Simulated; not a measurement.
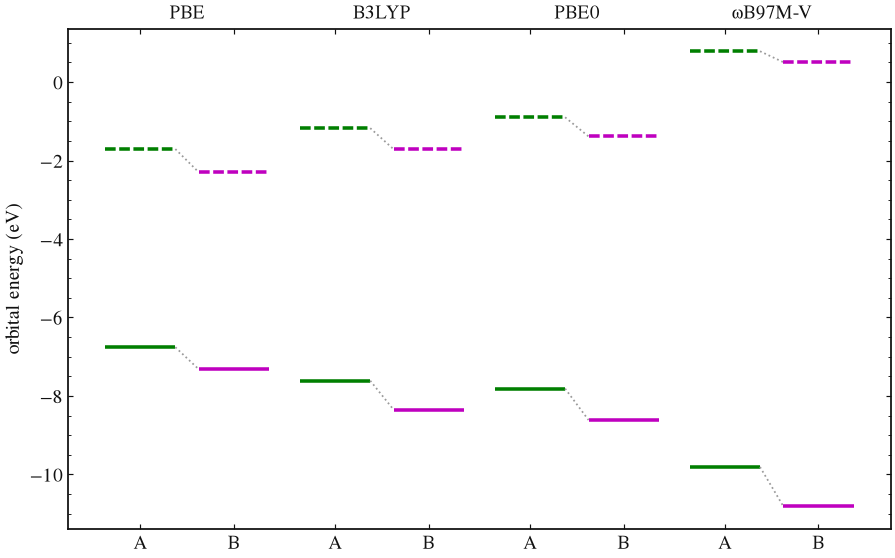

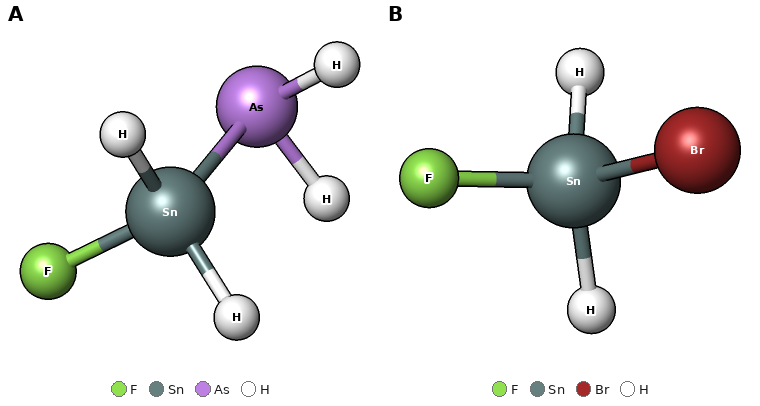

One change: A, SnAsH₄F (SMILES [F][SnH2][AsH2]), becomes B, SnH₂BrF (SMILES [F][SnH2][Br]). AsH₂ on Sn is replaced by Br. HOMO (solid) and LUMO (dashed) computed in def2-TZVPP at PBE0-D4/def2-TZVP geometries, both minima by their frequencies, gas phase. Empty levels above zero depend strongly on the basis.

### What does the change do to HOMO and LUMO?

PBE: the HOMO falls by 0.56 eV, the LUMO falls by 0.59 eV, and the separation goes from 5.05 to 5.02 eV. B3LYP: the HOMO falls by 0.74 eV, the LUMO falls by 0.54 eV, and the separation goes from 6.44 to 6.64 eV. PBE0: the HOMO falls by 0.80 eV, the LUMO falls by 0.49 eV, and the separation goes from 6.92 to 7.23 eV. ωB97M-V: the HOMO falls by 1.01 eV, the LUMO falls by 0.28 eV, and the separation goes from 10.60 to 11.32 eV.

### Do the functionals agree on the effect?

They agree on the direction for both levels; the HOMO shift lies between −1.01 and −0.56 eV and the LUMO shift between −0.59 and −0.28 eV, while the separations themselves differ by up to 6.3 eV between functionals.

Note: core potentials past krypton; spin-orbit coupling is left out, and with Sn it can shift these values.
